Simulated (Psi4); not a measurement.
AlH$_{4}$BrO$_{2}$: interaction calculation (part 1 of 2)

- system: AlH$_{4}$BrO$_{2}$, SMILES OO.[AlH2][Br]
- method: revPBE/def2-SVPD, RKS (Psi4 1.11)

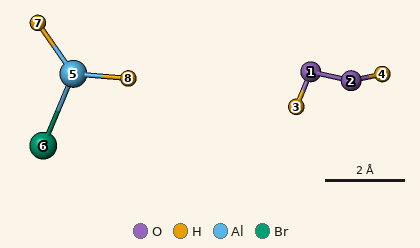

Figure 1. The structure as given in the input (ball-and-stick view, seen at a tilt; atoms are numbered from 1 in the order of the input). Sticks mark near contacts.

## The input (calc.py)
```python
import psi4

psi4.set_memory(1600000000)
psi4.set_num_threads(1)
psi4.set_output_file('albrh4o2.out', False)

molecule = psi4.geometry("""
0 1
O     -0.486800    -0.581120     0.030600
O      0.048300     0.728380     0.206900
H      0.186400    -1.117020     0.467400
H      0.252100     0.969780    -0.704900
--
0 1
Al    -2.879930    -4.442850     4.021680
Br    -1.430810    -6.156080     4.259720
H     -4.417960    -4.769460     4.122360
H     -2.278350    -3.009070     3.767190
symmetry c1
no_reorient
no_com
""")

psi4.set_options({
    'basis': 'def2-SVPD',
    'reference': 'rks',
})

e, wfn = psi4.energy("revpbe", bsse_type='nocp', molecule=molecule, return_wfn=True)
print('E =', round(e, 9))
for k, v in sorted(psi4.core.scalar_variables().items()):
    print(f'{k:45s} {v:18.10f}')
```

Run on 1 thread of AMD EPYC (Zen 3), 192 GiB of memory available, shared host.

Command:
```bash
python calc.py
```

## What the program printed
```
Psi4 1.11 release

  //>>>>>>>>>>>>>>>>>>>>>>>>>>>>>>>>>>>//
  //   ManyBody Setup: N-Body Levels 2 //
  //<<<<<<<<<<<<<<<<<<<<<<<<<<<<<<<<<<<//

    Model chemistry "(auto)" (§A):          3
        Number of 1-body computations:      2 (nocp: 2, cp: 0, vmfc_compute: 0)
        Number of 2-body computations:      1 (nocp: 1, cp: 0, vmfc_compute: 0)

    -----------------------------------------------------------------------
                               Psi4 1.11 release

    h
    h
    h

    -----------------------------------------------------------------------

    Memory:     1.5 GiB
    Threads:    1
                ecpint, einsums, f̶o̶r̶t̶e̶, gauxc, gcp, g̶d̶m̶a̶, geometric, g̶p̶u̶_̶d̶f̶c̶c̶,
                i̶n̶t̶e̶g̶r̶a̶t̶o̶r̶x̶x̶, i̶p̶i̶, libefp, m̶d̶i̶, m̶p̶2̶d̶, m̶r̶c̶c̶, ooo,
                o̶p̶e̶n̶f̶e̶r̶m̶i̶o̶n̶p̶s̶i̶4̶, pcmsolver, p̶s̶i̶4̶f̶o̶c̶k̶c̶i̶, p̶s̶i̶x̶a̶s̶,
                p̶y̶e̶i̶n̶s̶u̶m̶s̶, r̶e̶s̶p̶, s̶i̶m̶i̶n̶t̶, s̶n̶s̶m̶p̶2̶,
                v̶2̶r̶d̶m̶_̶c̶a̶s̶s̶c̶f̶

   => Loading Basis Set <=

    Name: DEF2-SVPD
    Role: ORBITAL
    Keyword: BASIS

         ---------------------------------------------------------
                                   SCF
                              RKS Reference
                        1 Threads,   1525 MiB Core
         ---------------------------------------------------------

  ==> Geometry <==

    Molecular point group: c1
    Full point group: C1

    Geometry (in Bohr), charge = 0, multiplicity = 1:

       Center              X                  Y                   Z               Mass
    ------------   -----------------  -----------------  -----------------  -----------------
         O           -0.919918677873    -1.098157646026     0.057825619439    15.994914619570
         O            0.091273771860     1.376438715261     0.390984335357    15.994914619570
         H            0.352244949785    -2.110861876659     0.883257991039     1.007825032230
         H            0.476399956228     1.832618601947    -1.332067945835     1.007825032230

  Running in c1 symmetry.

  Rotational constants: A =      4.90267  B =      0.88068  C =      0.83042 [cm^-1]
  Rotational constants: A = 146978.46465  B =  26402.17794  C =  24895.27013 [MHz]
  Nuclear repulsion =   37.283118773713888

  Charge       = 0
  Multiplicity = 1
  Electrons    = 18
  Nalpha       = 9
  Nbeta        = 9

  ==> Algorithm <==

  SCF Algorithm Type is DF.
  DIIS enabled.
  MOM disabled.
  Fractional occupation disabled.
  Guess Type is SAD.
  Energy threshold   = 1.00e-06
  Density threshold  = 1.00e-06
  Integral threshold = 1.00e-12

  ==> Primary Basis <==

  Basis Set: DEF2-SVPD
    Blend: DEF2-SVPD
    Number of shells: 26
    Number of basis functions: 62
    Number of Cartesian functions: 66
    Spherical Harmonics?: true
    Max angular momentum: 2

  ==> DFT Potential <==

   => LibXC <=

    Version 7.1.2

   => Composite Functional: REVPBE <=

    revPBE GGA Exchange-Correlation Functional

    Deriv               =              1
    GGA                 =           TRUE
    Meta                =          FALSE

    Exchange Hybrid     =          FALSE
    MP2 Hybrid          =          FALSE

   => Exchange Functionals <=

    1.0000   XC_GGA_X_PBE_R

   => Correlation Functionals <=

    1.0000     XC_GGA_C_PBE

   => LibXC Density Thresholds  <==

    XC_GGA_C_PBE:  1.00E-12
    XC_GGA_X_PBE_R:  1.00E-15

   => Molecular Quadrature <=

    Radial Scheme          =       TREUTLER
    Pruning Scheme         =           NONE
    Nuclear Scheme         =       TREUTLER

    Blocking Scheme        =         OCTREE
    BS radius alpha        =              1
    Pruning alpha          =              1
    Radial Points          =             75
    Spherical Points       =            302
    Total Points           =          88672
    Total Blocks           =            710
    Max Points             =            256
    Max Functions          =             62
    Weights Tolerance      =       1.00E-15

   => Loading Basis Set <=

    Name: (DEF2-SVPD AUX)
    Role: JKFIT
    Keyword: DF_BASIS_SCF

  ==> Integral Setup <==

  DFHelper Memory: AOs need 0.007 GiB; user supplied 0.963 GiB.
  SCF_SUBTYPE=INCORE selected. In-core MEM_DF algorithm will be used.
  Using in-core AOs.

  ==> MemDFJK: Density-Fitted J/K Matrices <==

    J tasked:                   Yes
    K tasked:                    No
    wK tasked:                   No
    Memory [MiB]:               986
    Algorithm:                 Core
    Schwarz Cutoff:           1E-12
    Mask sparsity (%):       0.0000
    Fitting Condition:        1E-10

   => Auxiliary Basis Set <=

  Basis Set: (DEF2-SVPD AUX)
    Blend: DEF2-UNIVERSAL-JKFIT
    Number of shells: 62
    Number of basis functions: 190
    Number of Cartesian functions: 226
    Spherical Harmonics?: true
    Max angular momentum: 4

  Cached 100.0% of DFT collocation blocks in 0.154 [GiB].

  Minimum eigenvalue in the overlap matrix is 7.1799414464E-04.
  Reciprocal condition number of the overlap matrix is 1.1737289753E-04.
    Using symmetric orthogonalization.

  ==> Pre-Iterations <==

  SCF Guess: Superposition of Atomic Densities via on-the-fly atomic UHF (no occupation information).

   -------------------------
    Irrep   Nso     Nmo
   -------------------------
     A         62      62
   -------------------------
    Total      62      62
   -------------------------

  ==> Iterations <==

                           Total Energy        Delta E     RMS |[F,P]|

   @DF-RKS iter SAD:  -151.08162457373888   -1.51082e+02   0.00000e+00
   @DF-RKS iter   1:  -151.27281698302895   -1.91192e-01   9.22069e-03 ADIIS/DIIS
   @DF-RKS iter   2:  -150.95475728908411    3.18060e-01   1.68811e-02 ADIIS/DIIS
   @DF-RKS iter   3:  -151.40490677724549   -4.50149e-01   8.91883e-04 ADIIS/DIIS
   @DF-RKS iter   4:  -151.40597180249949   -1.06503e-03   2.34014e-04 ADIIS/DIIS
   @DF-RKS iter   5:  -151.40605077792085   -7.89754e-05   3.18414e-05 DIIS
   @DF-RKS iter   6:  -151.40605238667911   -1.60876e-06   4.95429e-06 DIIS
   @DF-RKS iter   7:  -151.40605242485859   -3.81795e-08   8.63798e-07 DIIS
  Energy and wave function converged.

  ==> Post-Iterations <==

   Electrons on quadrature grid:
      Ntotal   =   18.0000001994 ; deviation = 1.994e-07

    Orbital Energies [Eh]
    ---------------------

    Doubly Occupied:

       1A    -18.838239     2A    -18.838086     3A     -1.042522
       4A     -0.815800     5A     -0.506187     6A     -0.444750
       7A     -0.382657     8A     -0.276148     9A     -0.235831

    Virtual:

      10A     -0.036766    11A     -0.012955    12A      0.034610
      13A      0.082180    14A      0.089726    15A      0.123019
      16A      0.135187    17A      0.139474    18A      0.149348
      19A      0.189424    20A      0.247874    21A      0.266180
      22A      0.290114    23A      0.306523    24A      0.319218
      25A      0.340819    26A      0.342955    27A      0.499388
      28A      0.515239    29A      0.539234    30A      0.556366
      31A      0.578998    32A      0.595300    33A      0.614707
      34A      0.629804    35A      0.658264    36A      0.659043
      37A      0.926930    38A      0.982262    39A      1.114320
      40A      1.220102    41A      1.359578    42A      1.361464
      43A      1.420814    44A      1.483010    45A      1.567739
      46A      1.680034    47A      1.712307    48A      1.723962
      49A      1.909933    50A      1.933602    51A      2.175899
      52A      2.184518    53A      2.463563    54A      2.548006
      55A      2.618870    56A      2.881986    57A      2.921933
      58A      3.041877    59A      3.138374    60A      3.614464
      61A      3.677302    62A      3.988286

    Final Occupation by Irrep:
              A
    DOCC [     9 ]
    NA   [     9 ]
    NB   [     9 ]

  @DF-RKS Final Energy:  -151.40605242485859

   => Energetics <=

    Nuclear Repulsion Energy =             37.2831187737138876
    One-Electron Energy =                -281.8209943552843697
    Two-Electron Energy =                 110.9052476690298761
    DFT Exchange-Correlation Energy =     -17.7734245123179662
    Empirical Dispersion Energy =           0.0000000000000000
    VV10 Nonlocal Energy =                  0.0000000000000000
    Total Energy =                       -151.4060524248585864

Computation Completed

Properties will be evaluated at   0.000000,   0.000000,   0.000000 [a0]

Properties computed using the SCF density matrix

 Multipole Moments:

 ------------------------------------------------------------------------------------
     Multipole            Electronic (a.u.)      Nuclear  (a.u.)        Total (a.u.)
 ------------------------------------------------------------------------------------

 L = 1.  Multiply by 2.5417464519 to convert [e a0] to [Debye]
 Dipole X            :          6.3641377           -5.8005143            0.5636233
 Dipole Y            :         -2.1373430            1.9480053           -0.1893377
 Dipole Z            :         -3.4469812            3.1416697           -0.3053115
 Magnitude           :                                                    0.6683825

 ------------------------------------------------------------------------------------

	total time  =          3 seconds =       0.05 minutes

    Psi4 run time: 0:00:02.90

    -----------------------------------------------------------------------
                               Psi4 1.11 release

    h
    h
    h

    -----------------------------------------------------------------------

    Memory:     1.5 GiB
    Threads:    1
                ecpint, einsums, f̶o̶r̶t̶e̶, gauxc, gcp, g̶d̶m̶a̶, geometric, g̶p̶u̶_̶d̶f̶c̶c̶,
                i̶n̶t̶e̶g̶r̶a̶t̶o̶r̶x̶x̶, i̶p̶i̶, libefp, m̶d̶i̶, m̶p̶2̶d̶, m̶r̶c̶c̶, ooo,
                o̶p̶e̶n̶f̶e̶r̶m̶i̶o̶n̶p̶s̶i̶4̶, pcmsolver, p̶s̶i̶4̶f̶o̶c̶k̶c̶i̶, p̶s̶i̶x̶a̶s̶,
                p̶y̶e̶i̶n̶s̶u̶m̶s̶, r̶e̶s̶p̶, s̶i̶m̶i̶n̶t̶, s̶n̶s̶m̶p̶2̶,
                v̶2̶r̶d̶m̶_̶c̶a̶s̶s̶c̶f̶

  ==> Geometry <==

    Molecular point group: c1
    Full point group: C1

    Geometry (in Bohr), charge = 0, multiplicity = 1:

       Center              X                  Y                   Z               Mass
    ------------   -----------------  -----------------  -----------------  -----------------
         AL          -5.442278960490    -8.395769716490     7.599873764231    26.981538530000
         BR          -2.703839037566   -11.633305206408     8.049704171135    78.918337600000
         H           -8.348734433228    -9.012973166326     7.790131390542     1.007825032230
         H           -4.305457517937    -5.686318192331     7.118957362564     1.007825032230

  Running in c1 symmetry.

  Rotational constants: A =      0.19223  B =      0.00292  C =      0.00287 [cm^-1]
  Rotational constants: A =   5763.05356  B =     87.45447  C =     86.17544 [MHz]
  Nuclear repulsion =  126.863455784446799

  Charge       = 0
  Multiplicity = 1
  Electrons    = 50
  Nalpha       = 25
  Nbeta        = 25

  ==> Primary Basis <==

  Basis Set: DEF2-SVPD
    Blend: DEF2-SVPD
    Number of shells: 33
    Number of basis functions: 81
    Number of Cartesian functions: 87
    Spherical Harmonics?: true
    Max angular momentum: 2

   => Molecular Quadrature <=

    Radial Scheme          =       TREUTLER
    Pruning Scheme         =           NONE
    Nuclear Scheme         =       TREUTLER

    Blocking Scheme        =         OCTREE
    BS radius alpha        =              1
    Pruning alpha          =              1
    Radial Points          =             75
    Spherical Points       =            302
    Total Points           =          88000
    Total Blocks           =            727
    Max Points             =            256
    Max Functions          =             80
    Weights Tolerance      =       1.00E-15

  ==> Integral Setup <==

  DFHelper Memory: AOs need 0.024 GiB; user supplied 0.954 GiB.
  SCF_SUBTYPE=INCORE selected. In-core MEM_DF algorithm will be used.
  Using in-core AOs.

  ==> MemDFJK: Density-Fitted J/K Matrices <==

    J tasked:                   Yes
    K tasked:                    No
    wK tasked:                   No
    Memory [MiB]:               977
    Algorithm:                 Core
    Schwarz Cutoff:           1E-12
    Mask sparsity (%):       0.9755
    Fitting Condition:        1E-10

   => Auxiliary Basis Set <=
```

Cost: the Psi4 run behind this (8 atoms in its input) took 21 s on one thread of AMD EPYC 7R43 (Zen 3). The machine was shared with other jobs, which can slow a run.
